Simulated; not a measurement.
# From contact to tunnelling in a linear Pt chain

Wanted: the passage from contact to tunnelling in a linear Pt chain.

Program: an electronic-structure code. Level of theory: DFT PBE, plane waves, PAW; relaxation of a chain's period, in the first sound run; inputs show where later runs differ. Results are calculated unless marked as measured.

### 1. Set-up

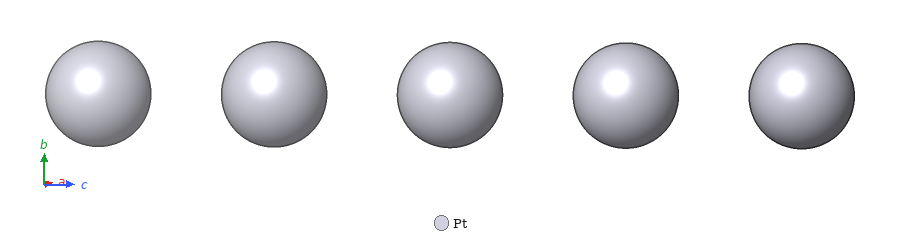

The cell as given, from the side, with the c axis across the page (platinum light grey). 1×1×4 cells are drawn. Some periodic images of atoms are drawn too.

The cell holds 1 atom: 1 Pt. Cell: a = 7.500 Å, b = 7.500 Å, c = 2.530 Å, α = 90.0°, β = 90.0°, γ = 90.0°. Vacuum lies along a and b. The structure's axis is c.

### 2. The relaxed wire

Band widths follow the bond lengths, so the chain is relaxed first. The atoms and the third cell vector are free; the box across stays fixed as vacuum. Moments are seeded so that a magnetic state can form if it lies lower. A Fermi-Dirac smearing is set since the result may be a metal. The pressure printed is a third of the stress's trace over the whole box, vacuum included; only the stress along the axis is relaxed.

Contents of input.yaml:

```yaml
crystal:
  lattice:
    - [7.5, 0.0, 0.0]
    - [0.0, 7.5, 0.0]
    - [0.0, 0.0, 2.5296]
  atoms:
    - { symbol: Pt, position: [0.5, 0.5, 0.0], spin: 0.6 }
magnetization:
  spin_polarized: true
kpoints:
  mp_grid: { grid: [1, 1, 32] }
scf:
  occupations: { method: fermi_dirac, width: 0.05 }
hamiltonian:
  xc: pbe
relax:
  cell: { fix: [a, b, alpha, beta, gamma] }
  max_steps: 60
```

Command:

```sh
> dft run input.yaml --threads 4 --pin off --max-ram 8192MiB --backend cpu --events-out ev --progress --plain --runs-dir out
```

Numbers of over 12 decimals in the logs are rounded to 6 here.

Output:

```text
Engine: dft, x86_64-unknown-linux-gnu
Pseudopotentials: kind: paw
Pseudopotential: Pt, paw, valence charge 18, recommended cutoff 420 eV (normal), Pt.paw
Functional definition: PBE
  parameter kappa = 0.804
  parameter beta = 0.066725
  exchange = pbe_x(kappa = kappa, mu = beta*pi^2/3)
  correlation = pbe_c(beta = beta)
Crystal: 1 atoms, lattice volume = 142.290 Å³
Basis set: ecut = 420 eV, 2777 PW (Γ), exchange–correlation on 108×108×36 points (8 copies of the dense FFT grid, shifted against one another)
Bands: 14, of which v1, the nominal top of the filled ones, is band 9 counted from 1 (8 counted from 0)
Symmetry: 16 space group operations
Space group: P4/mmm (ITA 123), of the structure as read, at distance tolerance 5.2e-5 Å
Magnetic group: BNS 123.339 (UNI 999), of the structure as read, at distance tolerance 5.2e-5 Å
k-points: 17 of 32
Non-local potential: Pt, projectors of the file, l = 0: 3, l = 1: 2, l = 2: 2, l = 3: 1
PAW form: soft (Blöchl's): semilocal exchange-correlation on the pseudo side does not see the compensation charge
PAW one-centre angular grid: Pt, 590 points (default); XC on 64 Gauss nodes
Initial density: superposition of atomic densities (neutral atoms: chi_scale 0, normalization atom)
Starting moments: Σ|m| = 0.6 μB on 1 of 1 site
Initial wavefunctions: pseudopotential atomic-orbital guess
Functional: x = pbe(κ = 0.804, μ = 0.219515), c = pbe(β = 0.066725)
iter 1 solved again at ethr=2.84e-3 eV; its pass at ethr=3.10e-3 eV (dr2=5.10e-1 eV) is discarded
SCF iter   1: F=—  HF=-12520.005917 eV  |F-HF|=—  |Δ(HF+E_count)|=         —  Δρ=1.17e-2 (↑1.13e-2 ↓1.17e-2)  dr2=5.11e-1  dr2_m=6.74e-3  M=0.564 μB ∫|m|=0.564 μB  β_m=0.30  ethr=2.84e-3  ⟨swp⟩=1.0  Hψ=3062  notcnv=0
Mixer restart at iter 1: flushing history
preconditioner: auto → LDOS  [metal: Δε(μ)=0.104 eV  Ē_g=7.377 eV  σ=0.050 eV  W_gap=0.46  n_scr=20 (ndim 8)  ℏωp=9.8 eV  f_vac=0.709  D(μ)=3.51/eV (n_scr^D=20)]
spin=Collinear: LDOS preconditioning applied to the charge; magnetization (m = ρ↑ − ρ↓) channel mixes plain (no charge-response kernel on spin).
SCF iter   2: F=—  HF=-12520.052017 eV  |F-HF|=—  |Δ(HF+E_count)|=   4.61e-2  Δρ=7.44e-3 (↑6.92e-3 ↓7.44e-3)  dr2=1.62e-1  dr2_m=4.71e-3  M=0.541 μB ∫|m|=0.542 μB  β_m=0.50  ethr=2.84e-3  ⟨swp⟩=2.1  Hψ=628  notcnv=0
SCF iter   3: F=—  HF=-12520.189926 eV  |F-HF|=—  |Δ(HF+E_count)|=         —  Δρ=5.05e-3 (↑4.55e-3 ↓5.05e-3)  dr2=8.17e-3  dr2_m=2.39e-2  M=0.285 μB ∫|m|=0.285 μB  β_m=0.50  ethr=9.01e-4  ⟨swp⟩=2.2  Hψ=970  notcnv=0
Mixer restart at iter 3: flushing history
SCF iter   4: F=—  HF=-12520.203514 eV  |F-HF|=—  |Δ(HF+E_count)|=   1.36e-2  Δρ=3.54e-3 (↑3.54e-3 ↓3.32e-3)  dr2=2.19e-3  dr2_m=1.35e-2  M=0.219 μB ∫|m|=0.219 μB  β_m=0.70  ethr=4.54e-5  ⟨swp⟩=2.8  Hψ=936  notcnv=0  defer=7
SCF iter   5: F=—  HF=-12520.213314 eV  |F-HF|=—  |Δ(HF+E_count)|=   9.80e-3  Δρ=1.09e-3 (↑6.78e-4 ↓1.09e-3)  dr2=6.82e-4  dr2_m=8.23e-4  M=0.088 μB ∫|m|=0.088 μB  β_m=0.75  ethr=1.22e-5  ⟨swp⟩=2.0  Hψ=943  notcnv=0  defer=8
SCF iter   6: F=—  HF=-12520.213350 eV  |F-HF|=—  |Δ(HF+E_count)|=   3.67e-5  Δρ=5.56e-4 (↑3.57e-4 ↓5.56e-4)  dr2=3.39e-5  dr2_m=2.53e-4  M=0.048 μB ∫|m|=0.048 μB  β_m=0.88  ethr=3.79e-6  ⟨swp⟩=2.1  Hψ=830  notcnv=0  defer=10
SCF iter   7: F=—  HF=-12520.213654 eV  |F-HF|=—  |Δ(HF+E_count)|=   3.04e-4  Δρ=1.55e-4 (↑1.05e-4 ↓1.55e-4)  dr2=1.95e-5  dr2_m=1.59e-5  M=0.012 μB ∫|m|=0.012 μB  β_m=0.87  ethr=1.89e-7  ⟨swp⟩=2.0  Hψ=865  notcnv=0  defer=10
SCF iter   8: F=—  HF=-12520.213621 eV  |F-HF|=—  |Δ(HF+E_count)|=   3.32e-5  Δρ=3.61e-5 (↑2.57e-5 ↓3.61e-5)  dr2=1.06e-6  dr2_m=8.58e-7  M=0.003 μB ∫|m|=0.003 μB  β_m=0.94  ethr=1.08e-7  ⟨swp⟩=2.0  Hψ=695  notcnv=0  defer=10
SCF iter   9: F=—  HF=-12520.213625 eV  |F-HF|=—  |Δ(HF+E_count)|=   4.54e-6  Δρ=1.50e-5 (↑7.51e-6 ↓1.50e-5)  dr2=1.43e-7  dr2_m=9.75e-8  M=0.001 μB ∫|m|=0.001 μB  β_m=0.91  ethr=5.86e-9  ⟨swp⟩=2.0  Hψ=752  notcnv=0  defer=10
SCF iter  10: F=—  HF=-12520.213626 eV  |F-HF|=—  |Δ(HF+E_count)|=   1.77e-7  Δρ=3.03e-6 (↑3.03e-6 ↓2.19e-6)  dr2=3.77e-9  dr2_m=6.88e-9  M=0.000 μB ∫|m|=0.000 μB  β_m=0.96  ethr=7.96e-10  ⟨swp⟩=2.1  Hψ=749  notcnv=0  defer=10
SCF iter  11: F=—  HF=-12520.213626 eV  |F-HF|=—  |Δ(HF+E_count)|=   1.21e-8  Δρ=4.01e-7 (↑4.01e-7 ↓3.68e-7)  dr2=2.04e-10  dr2_m=1.72e-10  M=0.000 μB ∫|m|=0.000 μB  β_m=0.98  ethr=2.10e-11  ⟨swp⟩=2.0  Hψ=788  notcnv=0  defer=10
SCF iter  12: F=-12520.213626 eV  HF=-12520.213626 eV  |F-HF|=1.82e-12  |Δ(HF+E_count)|=  2.11e-10  Δρ=9.73e-8 (↑5.80e-8 ↓9.73e-8)  dr2=7.32e-12  dr2_m=4.09e-12  M=-0.000 μB ∫|m|=0.000 μB  ethr=1.13e-12  ⟨swp⟩=1.0  Hψ=1379  notcnv=0
WARN: the starting moments were not kept: the SCF closed with an absolute magnetisation of 2.9e-6 μB, where they sum to 0.6 μB in size (1 site). That is at most 0.1 of that sum. Measured as dr2_m measures the in/out step, that magnetisation stands 3.5e-12 eV from none, at or under the dr2_threshold of 1.0e-7 eV: it is no larger than a step whose dr2_m would equal this threshold. The system may hold no moment; this SC [...]
SCF 1 converged in 12 iterations: F = -12520.213626 eV  dr2 = 7.32e-12
  greatest PAW one-centre occupation: 1.000 electrons in one spin orbital (limit 2), on the Pt atom at site 0 (counted from 0), in its partial waves of l = 0
relax step   1: F+E_penalty+E_count = -12520.21362560 eV  Δ(F+E_penalty+E_count) = +0.000e0 eV  max|allowed force component| = 0.000e0 eV/Å  Δτ_max = 0.0000 Å  P = -1.938 GPa  Ω = 142.290 Å³  fix = [a, b, alpha, beta, gamma]  reactions: a -0.103, b -0.103 GPa  (12 SCF iters, dr2 threshold 1.00e-7 eV, accepted)
Crystal: 1 atoms, lattice volume = 135.353 Å³
Basis set: ecut = 420 eV, 2625 PW (Γ), exchange–correlation on 108×108×36 points (8 copies of the dense FFT grid, shifted against one another)
Initial density: handed on by an earlier stage of this run
Starting moments: Σ|m| = 0.6 μB on 1 of 1 site; this step starts from the density that it was given
Initial wavefunctions: those handed on with the density
iter 1 solved again at ethr=2.70e-5 eV; its pass at ethr=3.10e-3 eV (dr2=4.86e-3 eV) is discarded
SCF iter   1: F=—  HF=-12520.399093 eV  |F-HF|=—  |Δ(HF+E_count)|=         —  Δρ=1.53e-3 (↑1.53e-3 ↓1.12e-3)  dr2=4.72e-3  dr2_m=1.10e-4  M=0.021 μB ∫|m|=0.021 μB  β_m=0.65  ethr=2.70e-5  ⟨swp⟩=1.6  Hψ=3393  notcnv=0
preconditioner: auto → LDOS  [metal: Δε(μ)=0.053 eV  Ē_g=7.984 eV  σ=0.050 eV  W_gap=0.24  n_scr=8 (ndim 8)  ℏωp=10.1 eV  f_vac=0.710  D(μ)=1.68/eV (n_scr^D=8)]
[...]
iter 6 did not close the SCF: its close was put off for a magnetic moment that had not settled (scf_convergence_deferred on its scf_iter line)
SCF iter   6: F=-12520.409228 eV  HF=-12520.409228 eV  |F-HF|=6.75e-9  |Δ(HF+E_count)|=   4.10e-8  Δρ=1.72e-6 (↑1.72e-6 ↓1.30e-6)  dr2=9.95e-10  dr2_m=2.30e-9  M=0.000 μB ∫|m|=0.000 μB  β_m=0.90  ethr=5.56e-10  ⟨swp⟩=2.1  Hψ=1577  notcnv=0
iter 7 did not close the SCF: its close was put off for a magnetic moment that had not settled (scf_convergence_deferred on its scf_iter line)
SCF iter   7: F=-12520.409228 eV  HF=-12520.409228 eV  |F-HF|=3.27e-11  |Δ(HF+E_count)|=   8.15e-9  Δρ=1.97e-7 (↑1.68e-7 ↓1.97e-7)  dr2=2.00e-11  dr2_m=2.85e-11  M=0.000 μB ∫|m|=0.000 μB  β_m=0.95  ethr=5.53e-12  ⟨swp⟩=1.0  Hψ=1411  notcnv=0
SCF iter   8: F=-12520.409228 eV  HF=-12520.409228 eV  |F-HF|=3.64e-12  |Δ(HF+E_count)|=  5.09e-11  Δρ=3.96e-8 (↑3.96e-8 ↓1.89e-8)  dr2=1.29e-12  dr2_m=6.59e-13  M=0.000 μB ∫|m|=0.000 μB  ethr=1.00e-12  ⟨swp⟩=1.0  Hψ=1108  notcnv=0
the starting moments were not kept: the SCF closed with an absolute magnetisation of 1.3e-6 μB, where they sum to 0.6 μB in size (1 site). That is at most 0.1 of that sum. Measured as dr2_m measures the in/out step, that magnetisation stands 7.5e-13 eV from none, at or under the dr2_threshold of 1.0e-7 eV: it is no larger than a step whose dr2_m would equal this threshold.
SCF 3 converged in 8 iterations: F = -12520.409228 eV  dr2 = 1.29e-12
relax step   3: F+E_penalty+E_count = -12520.40922775 eV  Δ(F+E_penalty+E_count) = -1.225e-2 eV  max|allowed force component| = 0.000e0 eV/Å  Δτ_max = 0.0000 Å  P = +0.614 GPa  Ω = 130.138 Å³  energy of the carried Pulay correction = +1.420e-3 eV  fix = [a, b, alpha, beta, gamma]  reactions: a -0.103, b -0.103 GPa  (8 SCF iters, dr2 threshold 1.00e-7 eV, accepted)
[...]
relax step   4: F+E_penalty+E_count = -12520.42194182 eV  Δ(F+E_penalty+E_count) = -1.271e-2 eV  max|allowed force component| = 0.000e0 eV/Å  Δτ_max = 0.0000 Å  P = -0.081 GPa  Ω = 132.273 Å³  energy of the carried Pulay correction = +1.169e-3 eV  fix = [a, b, alpha, beta, gamma]  reactions: a -0.104, b -0.104 GPa  (7 SCF iters, dr2 threshold 1.00e-7 eV, accepted)
Basis set: ecut = 420 eV, 2583 PW (Γ), exchange–correlation on 108×108×32 points (8 copies of the dense FFT grid, shifted against one another)
Initial wavefunctions: pseudopotential atomic-orbital guess (no wavefunctions were taken with the density)
iter 1 solved again at ethr=3.65e-7 eV; its pass at ethr=3.10e-3 eV (dr2=6.57e-5 eV) is discarded
SCF iter   1: F=—  HF=-12520.420652 eV  |F-HF|=—  |Δ(HF+E_count)|=         —  Δρ=7.94e-5 (↑7.94e-5 ↓7.94e-5)  dr2=6.37e-6  dr2_m=1.33e-11  M=-0.000 μB ∫|m|=0.000 μB  β_m=0.65  ethr=3.65e-7  ⟨swp⟩=3.2  Hψ=3826  notcnv=0
preconditioner: auto → LDOS  [metal: Δε(μ)=0.084 eV  Ē_g=8.251 eV  σ=0.050 eV  W_gap=0.37  n_scr=8 (ndim 8)  ℏωp=10.2 eV  f_vac=0.711  D(μ)=1.55/eV (n_scr^D=8)]
spin=Collinear: LDOS preconditioning applied to the charge; magnetization (m = ρ↑ − ρ↓) channel mixes plain (no charge-response kernel on spin).
SCF iter   2: F=—  HF=-12520.420658 eV  |F-HF|=—  |Δ(HF+E_count)|=   6.47e-6  Δρ=2.55e-5 (↑2.55e-5 ↓2.55e-5)  dr2=4.89e-7  dr2_m=4.44e-12  M=-0.000 μB ∫|m|=0.000 μB  β_m=0.57  ethr=3.54e-8  ⟨swp⟩=2.2  Hψ=775  notcnv=0
SCF iter   3: F=—  HF=-12520.420659 eV  |F-HF|=—  |Δ(HF+E_count)|=   6.06e-7  Δρ=6.45e-6 (↑6.45e-6 ↓6.43e-6)  dr2=4.00e-8  dr2_m=1.16e-12  M=-0.000 μB ∫|m|=0.000 μB  β_m=0.73  ethr=2.72e-9  ⟨swp⟩=2.3  Hψ=690  notcnv=0
SCF iter   4: F=—  HF=-12520.420659 eV  |F-HF|=—  |Δ(HF+E_count)|=   1.24e-7  Δρ=9.44e-7 (↑9.42e-7 ↓9.44e-7)  dr2=2.40e-9  dr2_m=1.40e-13  M=-0.000 μB ∫|m|=0.000 μB  β_m=0.69  ethr=2.22e-10  ⟨swp⟩=2.1  Hψ=660  notcnv=0
SCF iter   5: F=—  HF=-12520.420659 eV  |F-HF|=—  |Δ(HF+E_count)|=   5.65e-9  Δρ=2.47e-7 (↑2.41e-7 ↓2.47e-7)  dr2=1.65e-10  dr2_m=3.96e-14  M=-0.000 μB ∫|m|=0.000 μB  β_m=0.67  ethr=1.33e-11  ⟨swp⟩=2.6  Hψ=794  notcnv=0
SCF iter   6: F=—  HF=-12520.420659 eV  |F-HF|=—  |Δ(HF+E_count)|=   4.86e-8  Δρ=2.98e-8 (↑2.86e-8 ↓2.98e-8)  dr2=9.61e-13  dr2_m=4.14e-15  M=-0.000 μB ∫|m|=0.000 μB  β_m=0.72  ethr=1.00e-12  ⟨swp⟩=2.3  Hψ=754  notcnv=0
SCF iter   7: F=-12520.420659 eV  HF=-12520.420659 eV  |F-HF|=0.00e0  |Δ(HF+E_count)|=  7.28e-12  Δρ=6.71e-9 (↑6.71e-9 ↓6.23e-9)  dr2=9.46e-14  dr2_m=4.51e-16  M=-0.000 μB ∫|m|=0.000 μB  ethr=1.00e-12  ⟨swp⟩=3.8  Hψ=1762  notcnv=0
the starting moments were not kept: the SCF closed with an absolute magnetisation of 3.4e-8 μB, where they sum to 0.6 μB in size (1 site). That is at most 0.1 of that sum. Measured as dr2_m measures the in/out step, that magnetisation stands 5.3e-16 eV from none, at or under the dr2_threshold of 1.0e-11 eV: it is no larger than a step whose dr2_m would equal this threshold.
SCF 5 converged in 7 iterations: F = -12520.420659 eV  dr2 = 9.46e-14
relax step   5: F+E_penalty+E_count = -12520.42065865 eV  Δ(F+E_penalty+E_count) = +1.283e-3 eV  max|allowed force component| = 0.000e0 eV/Å  Δτ_max = 0.0000 Å  P = -0.081 GPa  Ω = 132.273 Å³  fix = [a, b, alpha, beta, gamma]  reactions: a -0.102, b -0.102 GPa  stress off target by 3.75e-2 GPa on what of the cell is left free  SCF on the basis re-selected at this cell (its energy is not comparable with the rows above)  (7 SCF iters)
basis re-selected at this cell: Δ(F+E_penalty+E_count) = +1.283e-3 eV, ΔP = +0.001 GPa vs the last step (what re-selecting the basis moved, of the pressure what is left beyond the Pulay correction that the steps carried, after the strain that the cell walked since its last selection, with what the two solves' SCF thresholds leave and, on support functions, any second-order correction that the steps lacked; it is no measure of the basis error at this ecutwfc). The dense FFT grid was sized anew with the basis: this SCF ran on 54×54×16 points, the steps before it on 54×54×18, so part of this shift can come from that change (see relax.cell in the input reference). [rest of the remark cut]
SCF converged after 7 iterations
Magnetization: -0.0000 μB (9.0000 up, 9.0000 down)
Absolute magnetization: 0.0000 μB (∫|ρ↑−ρ↓|, with the PAW one-centre terms)
Spin contamination: 0.0000 ħ² per cell (⟨S²⟩ above its minimum at these occupations)
Per-site moments (μB) at R_I (Å): [(-2.4234714587897762e-8, 0.970000)]
Free energy (F): -12520.420659 eV
Harris-Foulkes:  -12520.420659 eV  (|F-HF|=0.00e0)
Internal energy: -12520.408357 eV  (E = F + TS)
E sigma→0 (E₀):  -12520.414508 eV
Entropy (-TS):   -0.012301 eV (-12.301 meV/atom)
Fermi energy:    -2.799117 eV
--- Per-component energies (eV) ---
  E_band       = -575.901413
  E_kinetic    = 636.562105
  E_local      = -5406.788338  (includes V_loc(G=0)·N_el)
  E_nonlocal   = 201.842072
  E_hartree    = 2291.274947
  E_xc         = -259.005856
  E_vxc        = -298.766165  (∫ρ·V_xc dr)
  E_paw        = -9455.307256  (= ΣΔE_a)
  E_vpaw       = -291.301164  (= ΣTr[D̂ρ^β])
  E_aug_tail   = 0.000199  (compensation charges beyond the density's cutoff)
  E_ewald      = -528.986229
  E_smearing   = -0.012301  (= −TS)
  E_closure    = -0.000000  (closes the sum)
  Σ components = -12520.420659   (vs F -12520.420659, Δ=0.00e0)
--- Forces (eV/Å), atoms counted from 1 ---
  atom   1  Pt     0.00000000     0.00000000     0.00000000
  max |Σ_I F_I| component: 1.77e-28 eV/Å
--- Stress (GPa, compression-positive) ---
       -0.102381       0.000000       0.000000
        0.000000      -0.102381       0.000000
        0.000000       0.000000      -0.037548
  P = ⅓ Tr σ = -0.0808 GPa (-0.808 kbar)
--- Relaxed structure (4 steps of the walk, 4 accepted, 1 SCFs on fresh bases) ---
  F+E_penalty+E_count = -12520.42065865 eV   max|allowed force component| = 0.000e0 eV/Å   (the final SCF, on the basis selected at the relaxed cell)
  cell:  # Å, volume = 132.2728 Å³
    - [7.5, 0.0, 0.0]
    - [0.0, 7.5, 0.0]
    - [0.0, 0.0, 2.351516]
  atoms:
    - { symbol: Pt, position: [0.5, 0.5, 0.0] }
```

It took 5.6 s on 4 threads of Intel Xeon Platinum 8488C (Sapphire Rapids), shared host; peak memory 0.54 GiB; 19 s of CPU time.

The steps of the relaxation:

| step | energy less that of the first step (eV) | largest force component (eV/Å) | pressure (GPa) | volume (Å³) |
| --- | --- | --- | --- | --- |
| 1 | 0.0000 | 0.0000 | -1.94 | 142.29 |
| 2 | -0.1833 | 0.0000 | -0.87 | 135.35 |
| 3 | -0.1956 | 0.0000 | 0.61 | 130.14 |
| 4 | -0.2083 | 0.0000 | -0.08 | 132.27 |
| 5* | -0.2070 | 0.0000 | -0.08 | 132.27 |

Relaxation steps marked * repeat the geometry before them on a plane-wave basis chosen anew for their cell, so energy and pressure can jump there.

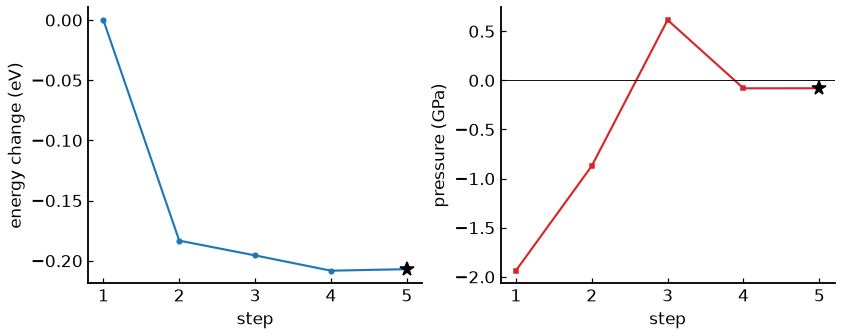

Energy and pressure along the relaxation. Stars mark steps on a basis chosen anew.

| cell as run | before | after | change |
| --- | --- | --- | --- |
| c (Å) | 2.530 | 2.352 | -7.0 % |

Final coordinates:

```
Pt
1.0
     7.50000    0.00000    0.00000
     0.00000    7.50000    0.00000
     0.00000    0.00000    2.35152
Pt
1
Cartesian
  3.7500 3.7500 0.0000
```

This step gave:

```
energy at zero smearing    : -12520.4145 eV
cell length along the wire : 2.352 Å
```

The cell's length comes to 2.352 Å with no moment.

[end of part 1 of 4]

[Logs are printed without paths, hosts, clocks, repeated set-up lines and the standing remarks that a program may print on its own settings, such as how far it seeks lower states.]

[Hosts, paths, dates, database ids (printed as entryN), source tags and the programs' standing remarks are cut or masked in the printed files.]
